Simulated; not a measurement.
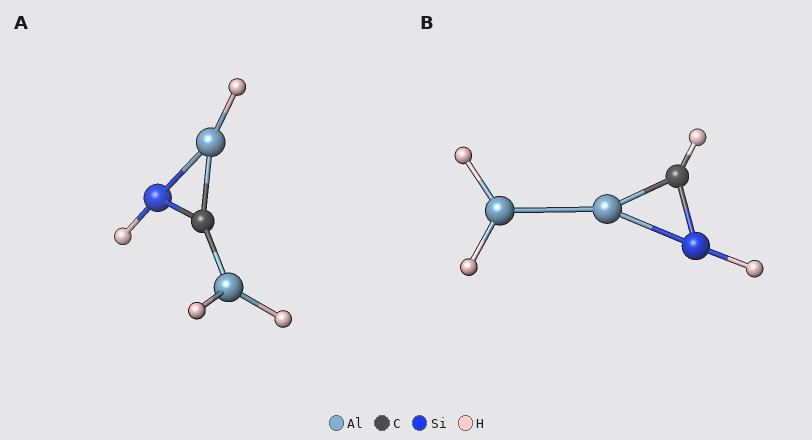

2 stationary structures of one formula. Geometries: PBE0-D4/def2-TZVP. Electronic energies: RHF-CCSD(T) (frozen core)/def2-TZVPP, without zero-point energy. No frequency run is at hand to confirm each as a minimum. Each is one conformer, not always the lowest.

> Rank them by energy, lowest first.

A is lowest (Cs); B lies 26.2 kJ/mol above it (Cs).

Give E(B) − E(A) in kJ/mol at these levels too: PBE0-D4/def2-TZVP; PBE0-D4/def2-TZVPP; r2SCAN-D4/def2-TZVPP; PBE-D4/def2-TZVPP; RHF-CCSD(T) (frozen core)/def2-TZVPP; ωB97M-V/def2-TZVPP; B3LYP-D4/def2-TZVPP.

| level | E(B) − E(A) (kJ/mol) |
| --- | --- |
| PBE0-D4/def2-TZVP | +21.0 |
| PBE0-D4/def2-TZVPP | +20.4 |
| r2SCAN-D4/def2-TZVPP | +30.2 |
| PBE-D4/def2-TZVPP | +17.7 |
| RHF-CCSD(T) (frozen core)/def2-TZVPP | +26.2 |
| ωB97M-V/def2-TZVPP | +38.7 |
| B3LYP-D4/def2-TZVPP | +29.9 |

Timing: 14 timed runs behind this (inputs of 8 atoms) needed 3 s to 3 min of wall time each (median 7.3 s), on 2 threads of Arm Neoverse V2. The hosts were shared, and the program was a development build.
